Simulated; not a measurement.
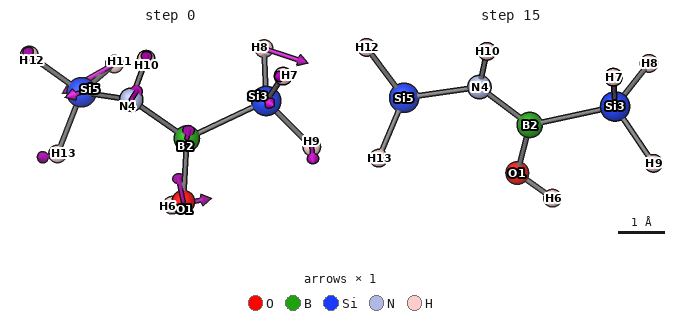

The structure of BSi₂NH₈O (coarse preliminary run) before (left) and after (right) a relaxation, at one scale. The purple arrows give the displacements, at their true length.

Style: ball-and-stick. Shown from a free direction.

The start comes from a force field.

The calculation used an electronic-structure code, RKS PBE-D4/def2-SVP. Settings: force threshold 0.03 eV/Å; at most 200 steps.

Question: Summarise the run.

Answer: Over 14 accepted moves (15 points after the start) the energy falls by 1.723 eV. The largest force component goes from 5.1 to 0.028 eV/Å. The line search rejected the trial step at point 9 of the run, counted from 0. H11 moves most after the best rigid fit: 1.36 Å. Largest moves by element: H 1.36 Å, O 1.28 Å, N 0.79 Å, B 0.61 Å, Si 0.43 Å. Near-neighbour distances that change, for instance: B2–N4 1.579 → 1.424 Å, B2–Si3 1.933 → 2.046 Å, O1–H6 1.032 → 0.971 Å, N4–Si5 1.836 → 1.776 Å. Among the angles between lasting bonds that change: B2–N4–Si5 104.2° → 124.5°, B2–N4–H10 107.9° → 118.0°, Si5–N4–H10 107.8° → 117.5°. Among other motions, groups turn about O1–B2 by about 95°, B2–Si3 by about 30°.

Run time: the run behind this (13 atoms in its input) took 24 s on 4 threads of Arm Neoverse V1. Launch command: `dft run in.yaml --threads 4 --pin off --events-out ev --progress --plain --max-ram 10444MiB`. The host was shared, and the program was a development build.
